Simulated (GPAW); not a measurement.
## TiSi2P4 monolayer: work function by functional and basis

Aim: the work function of both faces of TiSi2P4 monolayer, and its spread over functionals and bases.

Calculated with GPAW 26.7.0; GPAW, PAW setups; layer in a repeated cell with vacuum, relaxation of atoms and in-plane cell, in the first sound run; inputs show where later runs differ.

## (1) The structure

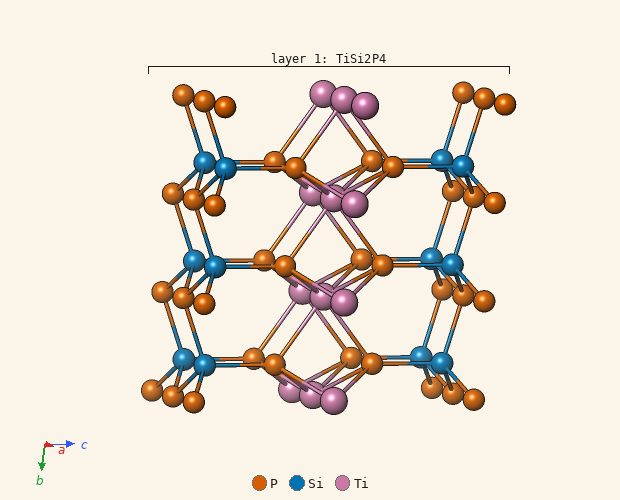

The cell as given, from the side, with the c axis across the page (phosphorus orange, silicon blue, titanium pink). 2×3×1 cells are drawn. Bonds to atoms that aren't drawn are left out. Some periodic images of atoms are drawn too.

The cell holds 7 atoms: 4 P, 2 Si and 1 Ti. Cell: a = 3.480 Å, b = 3.480 Å, c = 22.451 Å, α = 90.0°, β = 90.0°, γ = 120.0°. Vacuum lies along c.

## (2) Relaxing the atoms

Forces are removed first; all later runs use this geometry.

Contents of run.py:

```python
import json
import numpy as np
from ase import Atoms
from ase.filters import FrechetCellFilter
from ase.optimize import BFGS
from gpaw import GPAW, PW

slab = Atoms(
    ['P', 'Si', 'P', 'Ti', 'P', 'Si', 'P'],
    positions=[
        [0.00000, 0.00000, 7.00000],
        [-0.00000, 2.00918, 7.64444],
        [-0.00000, 2.00918, 9.75444],
        [0.00000, 0.00000, 11.22525],
        [-0.00000, 2.00918, 12.69607],
        [-0.00000, 2.00918, 14.80607],
        [0.00000, 0.00000, 15.45051]],
    cell=[[3.48, 0.0, 0.0], [-1.74, 3.01377, 0.0], [0.0, 0.0, 22.4505]],
    pbc=[True, True, True])

slab.calc = GPAW(mode=PW(600), xc='PBE', kpts={'size': (9, 9, 1), 'gamma': True},
                 occupations={'name': 'fermi-dirac', 'width': 0.05}, nbands='200%',
                 convergence={'density': 1e-05}, maxiter=200,
                 symmetry={'tolerance': 1e-3}, txt='slab.txt')
result = {}
# The in-plane cell is free; stress needs a cell that repeats along all three vectors
path = []
opt = BFGS(FrechetCellFilter(slab, mask=[1, 1, 0, 0, 0, 1]), maxstep=0.2)
opt.attach(lambda: path.append((slab.get_potential_energy(), slab.positions.tolist(), slab.get_forces().tolist())))
result['relaxed'] = bool(opt.run(fmax=0.02, steps=45))
result['path'] = path
result['cell'] = slab.cell.tolist()
print('in-plane lattice', slab.cell.cellpar().round(4)[[0, 1, 5]])
energy = slab.get_potential_energy()
fermi = slab.calc.get_fermi_level()
v = slab.calc.get_electrostatic_potential().mean((0, 1)) - fermi
n = slab.calc.get_pseudo_density().mean((0, 1))
L = slab.cell[2, 2]
z = np.arange(len(v)) * L / len(v)
low, high = slab.positions[:, 2].min(), slab.positions[:, 2].max()
below, above = np.interp([low - 4.8, high + 4.8], z, v)
slopes = [np.interp(x, z, np.gradient(v, z)) for x in (low - 4.8, high + 4.8)]
eps = np.array([[slab.calc.get_eigenvalues(k, s) for k in range(len(slab.calc.get_ibz_k_points()))]
                for s in range(slab.calc.get_number_of_spins())]) - fermi
top, bottom = eps[eps < 0].max(), eps[eps > 0].min()
dipole = slab.get_dipole_moment()[2]
print(f'energy {energy:.4f} eV, Fermi level {fermi:.4f} eV, dipole {dipole:.5f} e A')
print(f'potential 4.8 A off the faces, from the Fermi level: lower {below:.4f} eV, upper {above:.4f} eV')
print(f'slope of the potential there: lower {slopes[0]:.5f}, upper {slopes[1]:.5f} eV/A')
print(f'nearest levels on the mesh: {top:.4f} and {bottom:.4f} eV')
print('magnetic moment', round(slab.get_magnetic_moment(), 3))
result.update(energy=energy, fermi=fermi, dipole=dipole, below=below, above=above, slopes=slopes, edges=[top, bottom],
              z=z.tolist(), v=v.tolist(), n=n.tolist(), positions=slab.positions.tolist(),
              forces=slab.get_forces(apply_constraint=False).tolist(), moments=slab.get_magnetic_moments().tolist())
json.dump(result, open('result.json', 'w'))
```

Run with:

```bash
> OMP_NUM_THREADS=1 OPENBLAS_NUM_THREADS=1 python run.py
```

Output:

```text
Step          Energy          fmax
BFGS:    0      -39.307010        3.740574
BFGS:    1      -39.949179        3.176316
BFGS:    2      -41.048167        0.785607
BFGS:    3      -41.081821        0.752061
BFGS:    4      -41.233006        0.668751
BFGS:    5      -41.270667        0.511227
BFGS:    6      -41.283423        0.280668
BFGS:    7      -41.288985        0.196021
BFGS:    8      -41.292245        0.192714
BFGS:    9      -41.295375        0.174946
BFGS:   10      -41.300559        0.230672
BFGS:   11      -41.306314        0.229030
BFGS:   12      -41.309579        0.118837
BFGS:   13      -41.310335        0.026549
BFGS:   14      -41.310453        0.001406
in-plane lattice [  3.5565   3.5565 120.    ]
energy -41.3076 eV, Fermi level 0.5838 eV, dipole 0.00015 e A
potential 4.8 A off the faces, from the Fermi level: lower 5.5565 eV, upper 5.5561 eV
slope of the potential there: lower 0.00006, upper 0.00017 eV/A
nearest levels on the mesh: -0.0261 and 0.0908 eV
magnetic moment 0.0
```

It took 23 min on 1 thread of Arm Neoverse V1, shared host; peak memory 0.5 GiB.

Numbers from this step:

```yaml
dipole_along_the_normal: 1.52e-4 e·Å
levels_nearest_the_fermi_level_on_the_mesh: -0.02607, 0.09082 eV from the Fermi level
```

The electrostatic potential energy of an electron (without an applied field's), less the Fermi level, planar mean oscillates, so the rows of the table below give means over windows of 1.67 Å about each position, cut where the curve ends. Its maxima inside the range that stand out by 2 % of the span (Å: eV): 7.1: -10.7, 8.8: 2.07, 10.4: -4.77, 12.0: -4.77, 13.7: 2.07, 15.3: -10.7. Its minima: 6.6: -13.9, 7.5: -12.1, 9.8: -11.7, 11.2: -13.1, 12.6: -11.7, 15.0: -12.1, 15.9: -13.9.

Table of electrostatic potential energy of an electron (without an applied field's), less the Fermi level, planar mean by z; means over each step:

```
z (Å)  electrostatic potential energy of an electron (without an applied field's), less the Fermi level, planar mean (eV)
 0.83                                                                                                                5.56
 2.50                                                                                                                5.56
 4.17                                                                                                                5.45
 5.84                                                                                                               -2.43
 7.51                                                                                                               -8.97
 9.18                                                                                                               -3.35
10.86                                                                                                               -8.69
12.52                                                                                                               -6.76
14.20                                                                                                               -3.17
15.86                                                                                                               -9.25
17.54                                                                                                                4.64
19.20                                                                                                                5.55
20.88                                                                                                                5.56
```

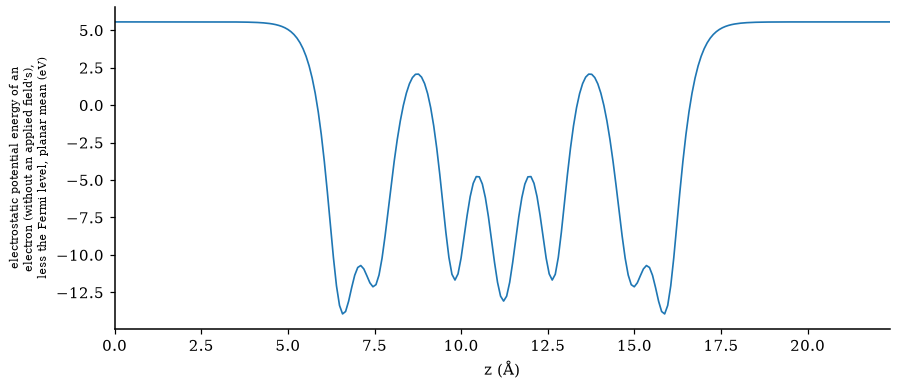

Electrostatic potential energy of an electron (without an applied field's), less the Fermi level, planar mean, plotted against z.

The pseudo valence density, planar mean oscillates, so the rows of the table below give means over windows of 2 Å about each position, cut where the curve ends. Its maxima inside the range that stand out by 2 % of the span (Å: e/Å³): 7.0: 0.409, 11.2: 1.13, 15.4: 0.409. Its minima: 8.6: 0.145, 13.9: 0.145.

Table of pseudo valence density, planar mean by z; means over each step:

| z (Å) | pseudo valence density, planar mean (e/Å³) |
| --- | --- |
| 2 | 1.2e-5 |
| 4 | 0.00427 |
| 6 | 0.210 |
| 8 | 0.219 |
| 10 | 0.365 |
| 12 | 0.544 |
| 14 | 0.190 |
| 16 | 0.279 |
| 18 | 0.0150 |
| 20 | 4.7e-5 |

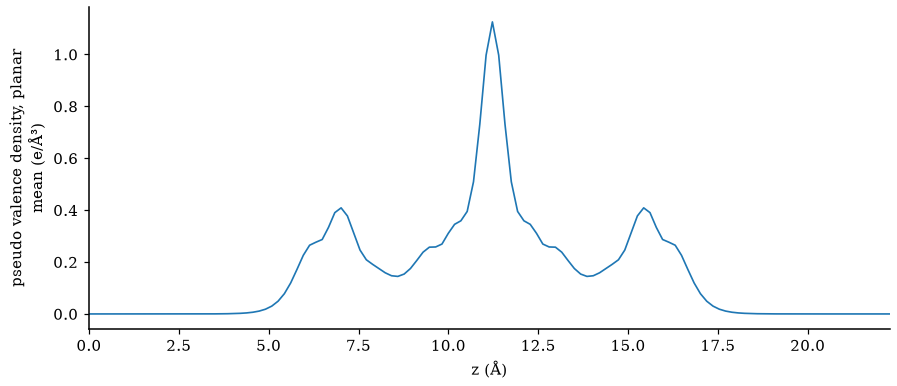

Pseudo valence density, planar mean, plotted against z.

The relaxation lowered the energy of the cell by 2.00 eV (energies extrapolated to zero smearing; the optimiser's log prints free energies). The largest force left on a free atom is 0.0013 eV/Å.

## (3) Plane waves, PBE

The work function is the vacuum plateau of the electrostatic potential less the Fermi level; a dipole layer lets the two faces have plateaus of their own.

This step: GPAW, PAW setups; slab in vacuum (GPAW 26.7.0).

The cell differs from the one that the last finished run ended in (c 22.451 → 23.372 Å).

run.py, as its differences from that of step 2:

```diff
@@ -3,4 +3,2 @@
 from ase import Atoms
-from ase.filters import FrechetCellFilter
-from ase.optimize import BFGS
 from gpaw import GPAW, PW
@@ -10,25 +8,18 @@
     positions=[
-        [0.00000, 0.00000, 7.00000],
-        [-0.00000, 2.00918, 7.64444],
-        [-0.00000, 2.00918, 9.75444],
-        [0.00000, 0.00000, 11.22525],
-        [-0.00000, 2.00918, 12.69607],
-        [-0.00000, 2.00918, 14.80607],
-        [0.00000, 0.00000, 15.45051]],
-    cell=[[3.48, 0.0, 0.0], [-1.74, 3.01377, 0.0], [0.0, 0.0, 22.4505]],
-    pbc=[True, True, True])
+        [-0.00000, 0.00000, 7.00000],
+        [0.00000, 2.05335, 8.00422],
+        [0.00000, 2.05335, 10.26491],
+        [0.00000, 0.00000, 11.68577],
+        [0.00000, 2.05335, 13.10663],
+        [0.00000, 2.05335, 15.36733],
+        [0.00000, 0.00000, 16.37154]],
+    cell=[[3.5565, -0.0, 0.0], [-1.77825, 3.08002, 0.0], [0.0, 0.0, 23.3715]],
+    pbc=[True, True, False])
 
-slab.calc = GPAW(mode=PW(600), xc='PBE', kpts={'size': (9, 9, 1), 'gamma': True},
+slab.calc = GPAW(mode=PW(400), xc='PBE', kpts={'size': (9, 9, 1), 'gamma': True},
                  occupations={'name': 'fermi-dirac', 'width': 0.05}, nbands='200%',
                  convergence={'density': 1e-05}, maxiter=200,
+                 poissonsolver={'dipolelayer': 'xy'},
                  symmetry={'tolerance': 1e-3}, txt='slab.txt')
 result = {}
-# The in-plane cell is free; stress needs a cell that repeats along all three vectors
-path = []
-opt = BFGS(FrechetCellFilter(slab, mask=[1, 1, 0, 0, 0, 1]), maxstep=0.2)
-opt.attach(lambda: path.append((slab.get_potential_energy(), slab.positions.tolist(), slab.get_forces().tolist())))
-result['relaxed'] = bool(opt.run(fmax=0.02, steps=45))
-result['path'] = path
-result['cell'] = slab.cell.tolist()
-print('in-plane lattice', slab.cell.cellpar().round(4)[[0, 1, 5]])
 energy = slab.get_potential_energy()
```

Output:

```text
energy -41.2437 eV, Fermi level 0.3431 eV, dipole 0.00078 e A
potential 4.8 A off the faces, from the Fermi level: lower 5.5622 eV, upper 5.5494 eV
slope of the potential there: lower -0.00005, upper 0.00005 eV/A
nearest levels on the mesh: -0.0262 and 0.0910 eV
magnetic moment 0.0
```

Run time: 65 s. Hardware: 1 thread; peak memory 0.23 GiB.

This step gave:

```yaml
dipole_along_the_normal: 7.79e-4 e·Å
levels_nearest_the_fermi_level_on_the_mesh: -0.02619, 0.09098 eV from the Fermi level
upper_work_function: 5.549 eV
lower_work_function: 5.562 eV
```

The electrostatic potential energy of an electron (without an applied field's), less the Fermi level, planar mean oscillates, so the rows of the table below give means over windows of 1.62 Å about each position, cut where the curve ends. Its maxima inside the range that stand out by 2 % of the span (Å: eV): 7.6: -10.7, 9.2: 2.09, 10.9: -4.73, 12.4: -4.73, 14.2: 2.09, 15.8: -10.7. Its minima: 7.0: -13.9, 7.9: -12.1, 10.3: -11.7, 11.7: -13.1, 13.1: -11.7, 15.5: -12.1, 16.3: -13.9.

Electrostatic potential energy of an electron (without an applied field's), less the Fermi level, planar mean against z; means over each step:

```csv
z (Å),"electrostatic potential energy of an electron (without an applied field's), less the Fermi level, planar mean (eV)"
0.81,5.56
2.43,5.56
4.05,5.54
5.67,3.58
7.29,-11.0
8.91,-1.78
10.53,-7.46
12.15,-8.81
13.77,-3.02
15.39,-8.99
17.01,-3.02
18.63,5.41
20.25,5.55
21.87,5.55
```

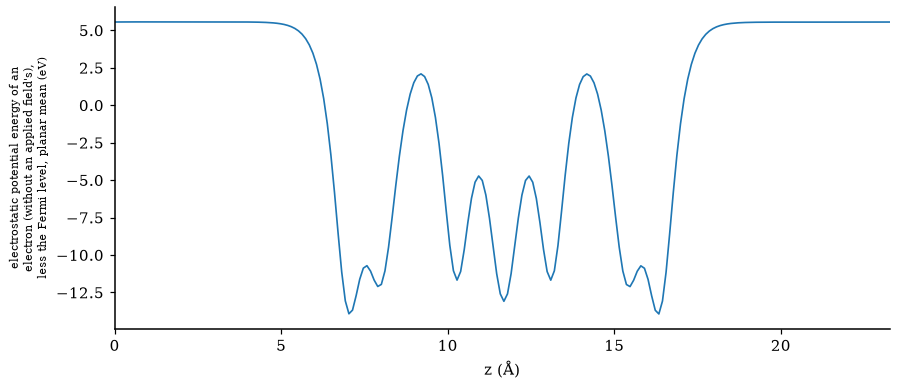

Electrostatic potential energy of an electron (without an applied field's), less the Fermi level, planar mean against z.

The pseudo valence density, planar mean oscillates, so the rows of the table below give means over windows of 2.5 Å about each position, cut where the curve ends. Its maxima inside the range that stand out by 2 % of the span (Å: e/Å³): 7.4: 0.402, 11.7: 1.13, 16.0: 0.402. Its minima: 9.1: 0.145, 14.3: 0.145.

Table of pseudo valence density, planar mean by z; means over each step:

```
z (Å)  pseudo valence density, planar mean (e/Å³)
  2.5                                      2.4e-5
  5.0                                      0.0292
  7.5                                       0.273
 10.0                                       0.271
 12.5                                       0.528
 15.0                                       0.240
 17.5                                       0.120
 20.0                                      3.1e-4
 22.5                                           0
```

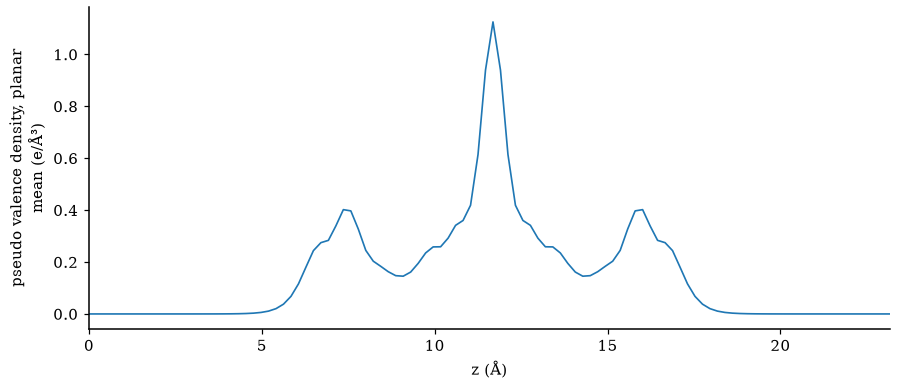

Pseudo valence density, planar mean against z.

The potential is flat to 4.8e-5 eV/Å where it is read, so the vacuum is wide enough.

## (4) Self-consistent run: xc = "revPBE"

The same geometry under revPBE, to see how far the functional moves the levels against the vacuum.

run.py, as its differences from that of step 3:

```diff
@@ -18,3 +18,3 @@
 
-slab.calc = GPAW(mode=PW(400), xc='PBE', kpts={'size': (9, 9, 1), 'gamma': True},
+slab.calc = GPAW(mode=PW(400), xc='revPBE', kpts={'size': (9, 9, 1), 'gamma': True},
                  occupations={'name': 'fermi-dirac', 'width': 0.05}, nbands='200%',
```

Output:

```text
energy -39.2907 eV, Fermi level 0.4273 eV, dipole 0.00078 e A
potential 4.8 A off the faces, from the Fermi level: lower 5.4715 eV, upper 5.4587 eV
slope of the potential there: lower -0.00006, upper 0.00006 eV/A
nearest levels on the mesh: -0.0461 and 0.1071 eV
magnetic moment 0.0
```

Wall time 66 s (1 thread); peak memory 0.23 GiB.

Numbers from this step:

```yaml
dipole_along_the_normal: 7.78e-4 e·Å
levels_nearest_the_fermi_level_on_the_mesh: -0.04609, 0.1071 eV from the Fermi level
upper_work_function: 5.459 eV
lower_work_function: 5.472 eV
```

The electrostatic potential energy of an electron (without an applied field's), less the Fermi level, planar mean oscillates, so the rows of the table below give means over windows of 1.62 Å about each position, cut where the curve ends. Its maxima inside the range that stand out by 2 % of the span (Å: eV): 7.6: -10.8, 9.2: 2.02, 10.9: -4.81, 12.4: -4.81, 14.2: 2.01, 15.8: -10.8. Its minima: 7.0: -14.0, 7.9: -12.2, 10.3: -11.8, 11.7: -13.2, 13.1: -11.8, 15.5: -12.2, 16.3: -14.0.

Table of electrostatic potential energy of an electron (without an applied field's), less the Fermi level, planar mean by z; means over each step:

```csv
z (Å),"electrostatic potential energy of an electron (without an applied field's), less the Fermi level, planar mean (eV)"
0.81,5.47
2.43,5.47
4.05,5.45
5.67,3.51
7.29,-11.1
8.91,-1.86
10.53,-7.54
12.15,-8.90
13.77,-3.10
15.39,-9.07
17.01,-3.08
18.63,5.32
20.25,5.46
21.87,5.46
```

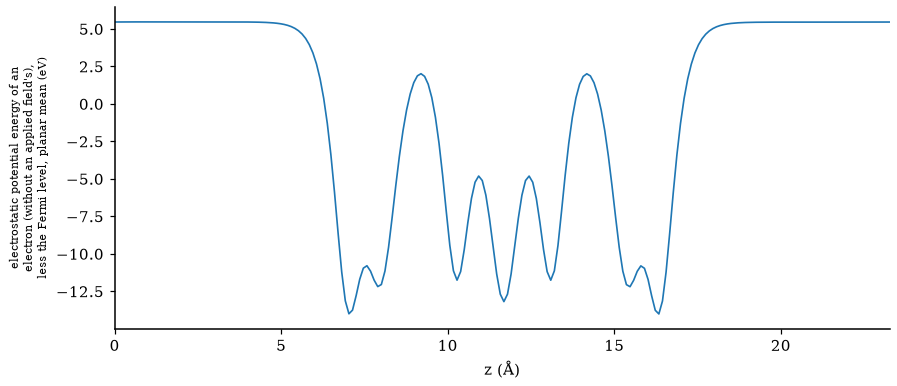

Electrostatic potential energy of an electron (without an applied field's), less the Fermi level, planar mean, plotted against z.

Table of pseudo valence density, planar mean by z:

```csv
z (Å),"pseudo valence density, planar mean (e/Å³)"
3,1.9e-5
4,3.5e-4
5,0.00621
6,0.103
7,0.303
8,0.248
9,0.146
10,0.258
11,0.409
12,0.792
13,0.290
14,0.172
15,0.189
16,0.401
17,0.209
18,0.0185
19,0.00101
20,5.7e-5
```

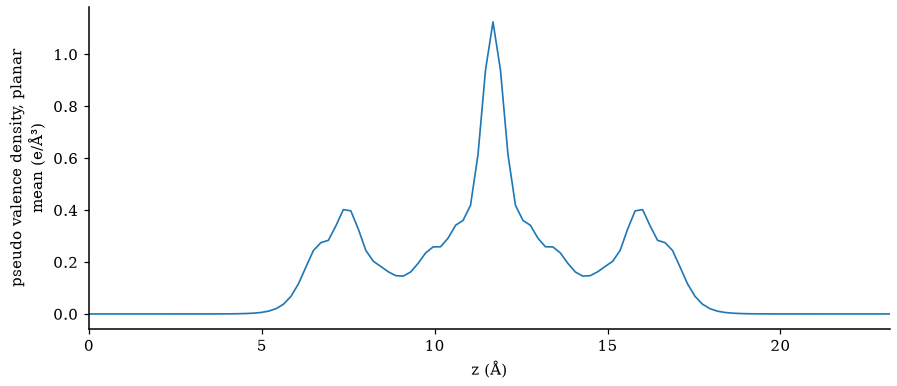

Pseudo valence density, planar mean against z.

Force by atom:

```
atom  x (eV/Å)  y (eV/Å)  z (eV/Å)    size
  P1    0.0000    0.0000   -0.0766  0.0766
 Si2    0.0000    0.0000   -0.0091  0.0091
  P3    0.0000    0.0000   -0.0456  0.0456
 Ti4    0.0000    0.0000    0.0000  0.0000
  P5    0.0000    0.0000    0.0456  0.0456
 Si6    0.0000    0.0000    0.0091  0.0091
  P7    0.0000    0.0000    0.0766  0.0766
```

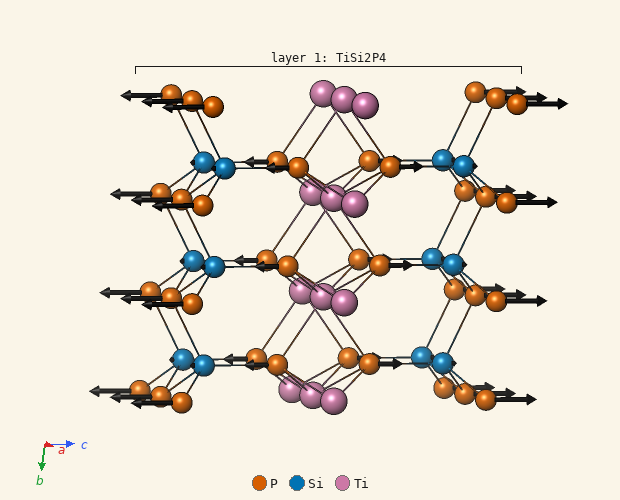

Force as arrows, the longest 0.0766 eV/Å. Bonds to atoms that aren't drawn are left out. 2×3×1 cells are drawn. Some periodic images of atoms are drawn too.

The upper face's work function is 5.459 eV, against 5.549 eV in the first plane-wave PBE run at this geometry.

## (5) OptPBE vdW: xc = "optPBE-vdW"

The same geometry under optPBE-vdW, to see how far the functional moves the levels against the vacuum (the van der Waals functionals take revPBE setups).

run.py, as its differences from that of step 4:

```diff
@@ -18,3 +18,3 @@
 
-slab.calc = GPAW(mode=PW(400), xc='revPBE', kpts={'size': (9, 9, 1), 'gamma': True},
+slab.calc = GPAW(mode=PW(400), xc='optPBE-vdW', kpts={'size': (9, 9, 1), 'gamma': True},
                  occupations={'name': 'fermi-dirac', 'width': 0.05}, nbands='200%',
```

Output:

```text
energy -80.7756 eV, Fermi level 0.2408 eV, dipole 0.00078 e A
potential 4.8 A off the faces, from the Fermi level: lower 5.7677 eV, upper 5.7548 eV
slope of the potential there: lower -0.00010, upper 0.00010 eV/A
nearest levels on the mesh: -0.0809 and 0.1368 eV
magnetic moment 0.0
```

Wall time 82 s (1 thread); peak memory 0.41 GiB.

Numbers from this step:

* dipole along the normal: 7.79e-4 e·Å
* levels nearest the Fermi level on the mesh: -0.08094, 0.1368 eV from the Fermi level
* upper work function: 5.755 eV
* lower work function: 5.768 eV

The upper face's work function is 5.755 eV, against 5.549 eV in the first plane-wave PBE run at this geometry.

## (6) Self-consistent run: xc = "LDA"

The same geometry under LDA, to see how far the functional moves the levels against the vacuum.

run.py, as its differences from that of step 5:

```diff
@@ -18,3 +18,3 @@
 
-slab.calc = GPAW(mode=PW(400), xc='optPBE-vdW', kpts={'size': (9, 9, 1), 'gamma': True},
+slab.calc = GPAW(mode=PW(400), xc='LDA', kpts={'size': (9, 9, 1), 'gamma': True},
                  occupations={'name': 'fermi-dirac', 'width': 0.05}, nbands='200%',
```

Output:

```text
energy -45.5122 eV, Fermi level 0.1021 eV, dipole 0.00078 e A
potential 4.8 A off the faces, from the Fermi level: lower 5.7929 eV, upper 5.7800 eV
slope of the potential there: lower -0.00004, upper 0.00004 eV/A
nearest levels on the mesh: -0.1469 and 0.0345 eV
magnetic moment 0.0
```

It took 64 s on 1 thread; peak memory 0.24 GiB.

This step gave:

```
dipole along the normal                    : 7.80e-4 e·Å
levels nearest the Fermi level on the mesh : -0.1469, 0.03449 eV from the Fermi level
upper work function                        : 5.780 eV
lower work function                        : 5.793 eV
```

The upper face's work function is 5.780 eV, against 5.549 eV in the first plane-wave PBE run at this geometry.

(Continued in part 2 of 3.)

[Logs are printed without paths, hosts, clocks, repeated set-up lines and the standing remarks that a program may print on its own settings, such as how far it seeks lower states.]

[Hosts, paths, dates, database ids (printed as entryN), source tags and the programs' standing remarks are cut or masked in the printed files.]
